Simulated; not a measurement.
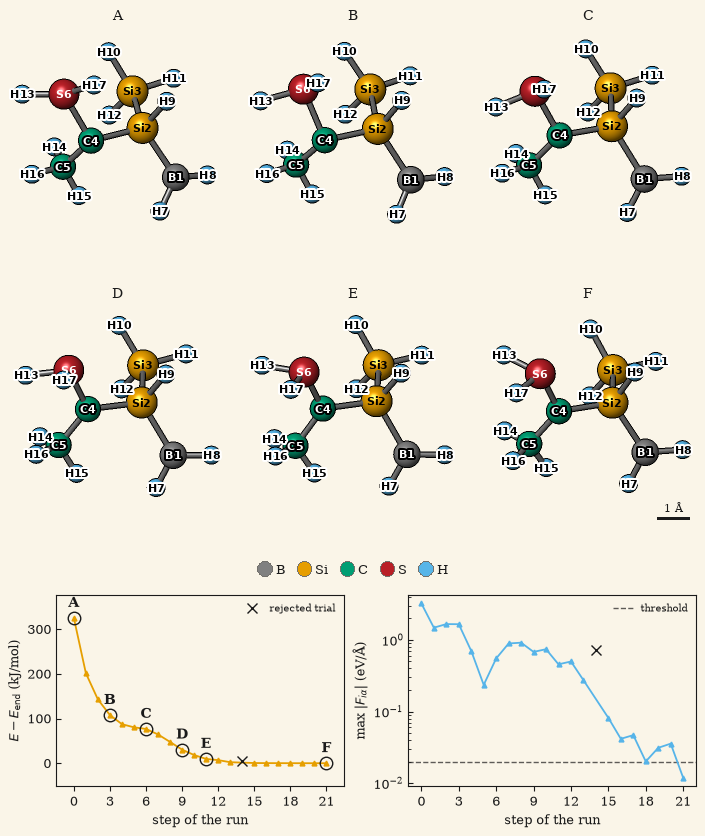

Frames of a relaxation of C2H11BSSi2, marked on the history of the run. Style: ball-and-stick. Shown at a tilt.

The run was meant to prepare an end point of a later path (hydrogen shift) calculation, from a guessed geometry; whether the relaxed structure still is that end point isn't judged here.

These are results of RKS PBE0-D4/6-31G*, not measurements. (no spin polarisation; force threshold 0.02 eV/Å; at most 50 steps)

Question: Describe the path.

Answer: H17 moves most after the best rigid fit: 1.81 Å. By element the largest moves are H 1.81 Å, Si 0.44 Å, S 0.37 Å, C 0.31 Å, B 0.16 Å. Near-neighbour distances that change, for instance: Si2–Si3 2.210 → 2.387 Å, C4–S6 1.819 → 1.663 Å, B1–H8 1.131 → 1.200 Å, C5–H16 1.141 → 1.102 Å. Among the angles between lasting bonds that change: H13–S6–H17 148.9° → 89.1°, B1–Si2–Si3 108.0° → 94.4°, C4–S6–H17 94.3° → 107.8°. Among other motions, groups turn about B1–Si2 by about 30°. Over 20 accepted moves (21 points after the start) the energy falls by 325.1 kJ/mol. The largest force component goes from 3.2 to 0.012 eV/Å. The line search rejected the trial step at point 14 of the run, counted from 0. From step 0 to 3: H13 moves most (0.51 Å), energy −217.3 kJ/mol. From step 3 to 6: H7 moves most (0.45 Å), energy −31.1 kJ/mol. From step 6 to 9: H17 moves most (0.58 Å), energy −46.3 kJ/mol. From step 9 to 11: H17 moves most (0.39 Å), energy −20.8 kJ/mol. From step 11 to 21: H13 moves most (0.38 Å), energy −9.59 kJ/mol.

```json
{"step": "0", "E − E(0), kJ/mol": "0.00", "largest force component, eV/Å": "3.2278", "note": ""}
{"step": "1", "E − E(0), kJ/mol": "-123.70", "largest force component, eV/Å": "1.4826", "note": ""}
{"step": "2", "E − E(0), kJ/mol": "-182.33", "largest force component, eV/Å": "1.6634", "note": ""}
{"step": "3", "E − E(0), kJ/mol": "-217.32", "largest force component, eV/Å": "1.6570", "note": ""}
{"step": "4", "E − E(0), kJ/mol": "-237.68", "largest force component, eV/Å": "0.7015", "note": ""}
{"step": "5", "E − E(0), kJ/mol": "-244.74", "largest force component, eV/Å": "0.2358", "note": ""}
{"step": "6", "E − E(0), kJ/mol": "-248.41", "largest force component, eV/Å": "0.5514", "note": ""}
{"step": "7", "E − E(0), kJ/mol": "-260.69", "largest force component, eV/Å": "0.8922", "note": ""}
{"step": "8", "E − E(0), kJ/mol": "-277.45", "largest force component, eV/Å": "0.9152", "note": ""}
{"step": "9", "E − E(0), kJ/mol": "-294.70", "largest force component, eV/Å": "0.6806", "note": ""}
{"step": "10", "E − E(0), kJ/mol": "-306.73", "largest force component, eV/Å": "0.7420", "note": ""}
{"step": "11", "E − E(0), kJ/mol": "-315.52", "largest force component, eV/Å": "0.4565", "note": ""}
{"step": "12", "E − E(0), kJ/mol": "-318.16", "largest force component, eV/Å": "0.4999", "note": ""}
{"step": "13", "E − E(0), kJ/mol": "-322.80", "largest force component, eV/Å": "0.2744", "note": ""}
{"step": "14", "E − E(0), kJ/mol": "-320.83", "largest force component, eV/Å": "0.7208", "note": "rejected"}
{"step": "15", "E − E(0), kJ/mol": "-324.65", "largest force component, eV/Å": "0.0815", "note": ""}
{"step": "16", "E − E(0), kJ/mol": "-324.84", "largest force component, eV/Å": "0.0416", "note": ""}
{"step": "17", "E − E(0), kJ/mol": "-324.96", "largest force component, eV/Å": "0.0469", "note": ""}
{"step": "18", "E − E(0), kJ/mol": "-325.02", "largest force component, eV/Å": "0.0201", "note": ""}
{"step": "19", "E − E(0), kJ/mol": "-325.06", "largest force component, eV/Å": "0.0312", "note": ""}
{"step": "20", "E − E(0), kJ/mol": "-325.08", "largest force component, eV/Å": "0.0356", "note": ""}
{"step": "21", "E − E(0), kJ/mol": "-325.11", "largest force component, eV/Å": "0.0119", "note": ""}
```

The PBE0-D4/6-31G* relaxation behind this (17 atoms in its input) took 1.8 min on 2 threads of Arm Neoverse V2, with a peak memory of 0.34 GiB. Launch command: `dft run input.yaml --threads 2 --pin off --max-ram 3072MiB --backend cpu --events-out ev --progress --plain --runs-dir out`. The host was shared, so the time is rough. The program was a development build.
